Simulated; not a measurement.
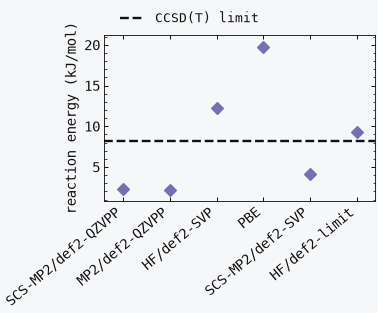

Electronic reaction energy of GeSiH₅Cl (Cl[SiH2][GeH3]) + CH₅B (BC) → CH₇BGe (B[CH2][GeH3]) + SiH₃Cl ([SiH3]Cl) (SMILES in brackets) at several levels (functionals in def2-TZVPP unless a basis is named), isolated molecules at PBE0-D4 triple-zeta geometries, minima by their frequencies, no zero-point or thermal terms. The line is frozen-core CCSD(T) at the basis limit (MP2 extrapolated from triple and quadruple zeta, plus CCSD(T) less MP2 in a smaller set). The distance of SCS-MP2/def2-QZVPP, MP2/def2-QZVPP, HF/def2-SVP and SCS-MP2/def2-SVP to the limit includes basis error.

### What do zero-point energy and temperature add?

Zero-point change −1.5 kJ/mol; at 298.15 K and 1 bar the CCSD(T) limit plus thermal terms gives an enthalpy of reaction of 4.9 and a free energy of 8.4 kJ/mol (harmonic PBE0-D4 modes, ideal gas).

### Give the values.

| level | kJ/mol | less CCSD(T) limit |
| --- | --- | --- |
| SCS-MP2/def2-QZVPP | 2.3 | −5.8 |
| MP2/def2-QZVPP | 2.2 | −6.0 |
| HF/def2-SVP | 12.2 | 4.0 |
| PBE | 19.8 | 11.6 |
| SCS-MP2/def2-SVP | 4.1 | −4.1 |
| HF/def2-limit | 9.3 | 1.1 |
| CCSD(T) limit | 8.2 | 0.0 |

Note: no scalar relativity up to krypton; outer-core shells are correlated without core-valence functions, which makes the correlated values less sure.
